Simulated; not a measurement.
BGeHO (SMILES O=[B][GeH])

Input file:

```
crystal:
  periodic: [false, false, false]
  atoms:
    - {symbol: B, position_ang: [-0.129733, 0.320450, 0.232967]}
    - {symbol: Ge, position_ang: [0.605788, -1.615850, -0.150507]}
    - {symbol: O, position_ang: [-0.608289, 1.391494, 0.516991]}
    - {symbol: H, position_ang: [1.586674, -1.010455, -1.247551]}
basis:
  gaussian:
    orbitals: def2-TZVPD
magnetization:
  spin_polarized: false
  initial_magnetization: 0
hamiltonian:
  xc: {name: PBE0}
output: {forces: true, orbitals: {seedname: orbitals}}
```

Launched as:

```sh
dft run input.yaml --threads 1 --pin off --max-ram 2610MiB --events-out events.jsonl --progress --plain --runs-dir runs
```

Geometry: PBE0-D3(BJ)/pcseg-1.

Level of theory: isolated molecule in a Gaussian basis; Kohn-Sham density functional theory, functional PBE0.

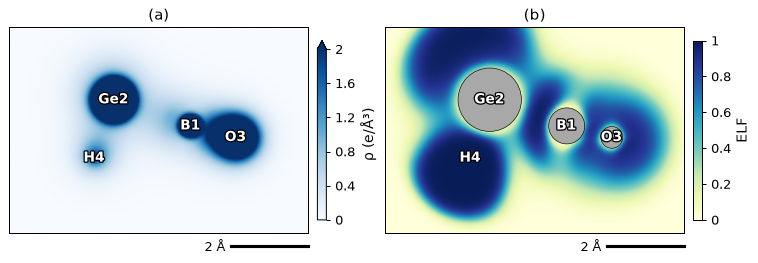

Figure 1. (a) electron density; (b) electron localisation function on the molecular plane. Grey discs cover the atomic cores in the ELF map.

Question: Interpret the plot.

Answer: Atoms in the plane: B, Ge, O and H. B–O (1.21 Å): ρ is about 3.1 e/Å³ halfway; the ELF peaks at about 0.85 between the atoms; a short, strongly polar bond. Ge–B (2.11 Å): ρ at the midpoint is about 0.68 e/Å³; the ELF peaks at about 0.95 in the valence shell of B, 0.8 Å from its nucleus, and is about 0.80 at the midpoint. Ge–H (1.59 Å): ρ is about 0.95 e/Å³ halfway; the ELF climbs to about 1 towards the hydrogen. The ELF also peaks beside O3, away from the bonds: lone-pair regions.

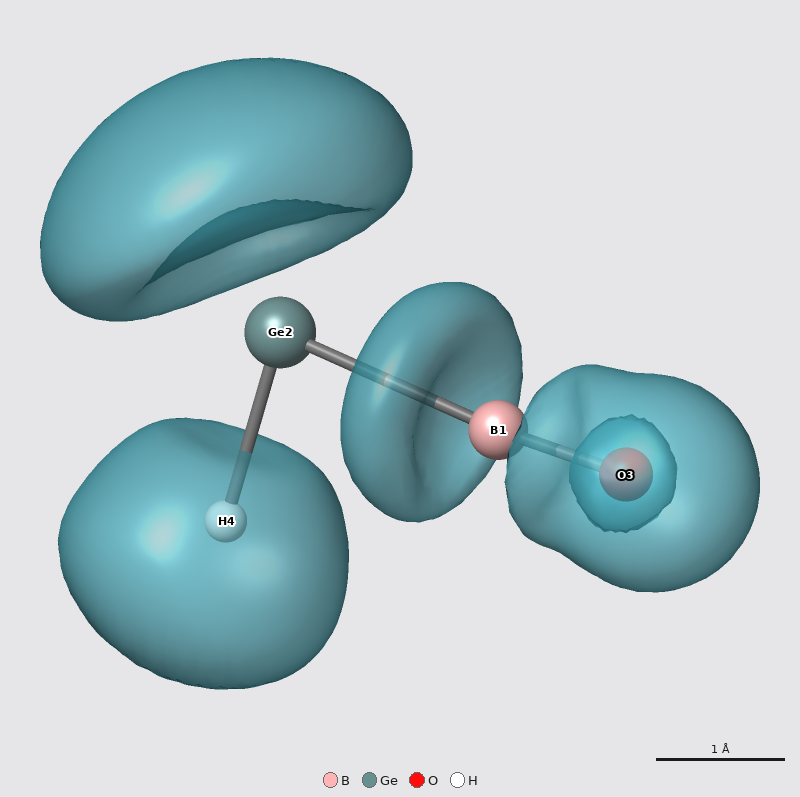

Figure 2. Isosurface of the ELF at 0.75 (cyan), seen at a tilt. Only the valence region is drawn (cores and ρ < 0.01 e/Å³ removed).

Question: Identify the bonds, lone pairs and shells in this picture.

Answer: The surface consists of one region around a hydrogen nucleus, one lobe of the valence shell of B pointing towards Ge (polar bonds), one region on O in which the atom's valence shell and bonds are merged and one lobe on Ge, pointing away from the bonds (lone pairs).

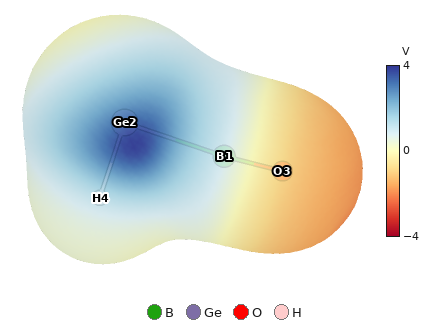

Figure 3. The molecular electrostatic potential painted on the density surface at 0.002 e/bohr³, seen across its widest extent; red is negative and blue positive.

Question: Where is the surface potential most negative and most positive?

Answer: The most negative region (about −1.9 V) lies over O3, the most positive (about +3.8 V) over Ge2. O3 is a likely acceptor of a hydrogen bond.

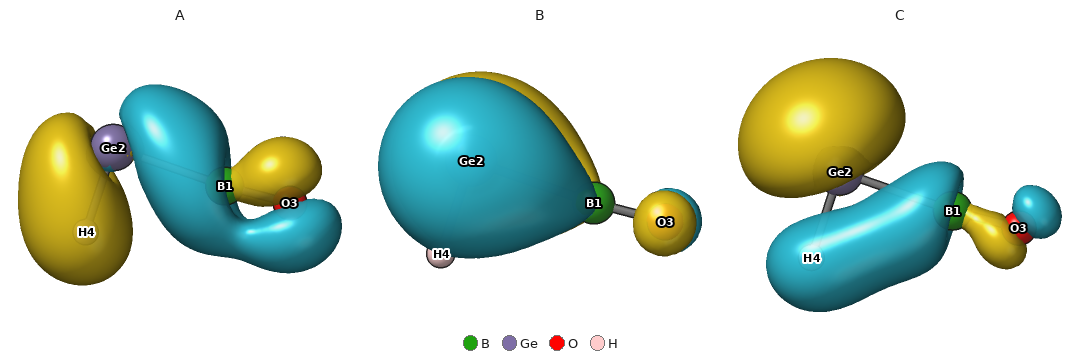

Figure 4. Three frontier orbitals at ±0.1 Å⁻³ᐟ² (yellow and cyan are the two phases), in no order.

Question: Which picture is the HOMO−1, the HOMO and the LUMO?

Answer: A is the HOMO−1 (−9.47 eV). By Hirshfeld shares it lies mainly on Ge2 (about 35 %), B1 (about 25 %), O3 (about 25 %) and H4 (about 20 %); it is symmetric in the molecular plane (an in-plane orbital: σ, lone-pair or in-plane π type). C is the HOMO (−7.78 eV). It lies mainly on Ge2 (about 70 %), B1 (about 15 %) and H4 (about 10 %); it is symmetric in the molecular plane (an in-plane orbital: σ, lone-pair or in-plane π type). B is the LUMO (−4.04 eV). It lies mainly on Ge2 (about 80 %) and B1 (about 10 %); it changes sign across the molecular plane (π type).

Question: What is the HOMO–LUMO gap?

Answer: 3.74 eV between the orbital energies.

Time and hardware: the run behind this (4 atoms in its input) needed 4.8 s of wall time on one thread of Arm Neoverse V2. The host was shared with other jobs. The program was a development build.
